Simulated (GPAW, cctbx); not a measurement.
# BaBiO₃: does the functional change the density? PBE, LDA and r²SCAN

BaBiO₃, cubic, space group Pm3̄m (No. 221), a = 4.421 Å. The same cell was run with PBE, LDA and r²SCAN in GPAW, and the bars show how far three structure factors of the conventional cell lie from those by PBE. The geometry is the one relaxed with PBE. Core electrons are frozen as in free atoms, for r²SCAN as in those by PBE.

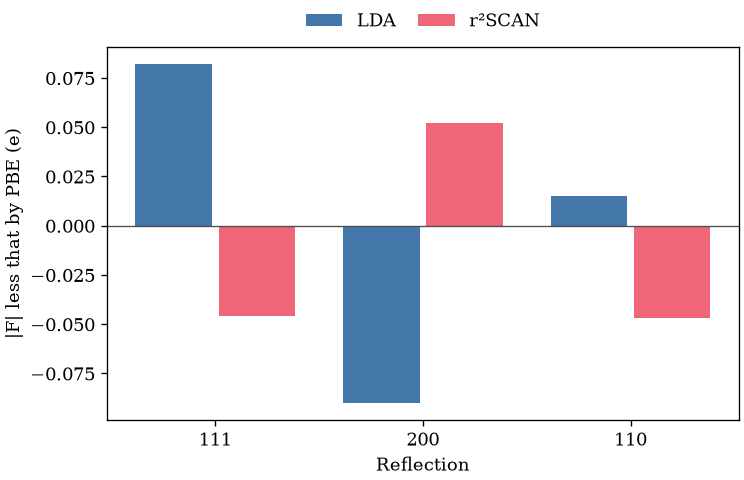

| functional | F(111) (e) | F(200) (e) | F(110) (e) |
| --- | --- | --- | --- |
| PBE | 7.801 | 127.171 | 113.976 |
| LDA | 7.883 | 127.081 | 113.991 |
| r²SCAN | 7.755 | 127.223 | 113.929 |

The largest difference is −0.090 e, by LDA on 200. For comparison, bonding itself changes |F| of 200 by 0.701 e with PBE, so the choice of functional is a small correction to it. The run says nothing on whether this crystal structure is the stable one.

Values given without a source come from calculations.

Wall times of the underlying runs (BaBiO3), on shared hosts:

| program | run | level | atoms | k-mesh | cutoff | hardware | wall time |
| --- | --- | --- | --- | --- | --- | --- | --- |
| GPAW | SCF and density | PBE | 5 | 4×4×4 | 550 eV | 4 MPI ranks of Arm Neoverse V2 | 6.5 s |
| GPAW | SCF and density | LDA | 5 | 4×4×4 | 550 eV | 4 MPI ranks of Arm Neoverse V2 | 6 s |
| GPAW | SCF and density | r2SCAN | 5 | 4×4×4 | 550 eV | 4 MPI ranks of Arm Neoverse V2 | 27 s |
| cctbx | structure factors | – | – | – | – | 1 thread of Arm Neoverse V2 | 0.23 s |

Each time is that of one step. Some steps read the files of earlier runs, which need not all be listed here.
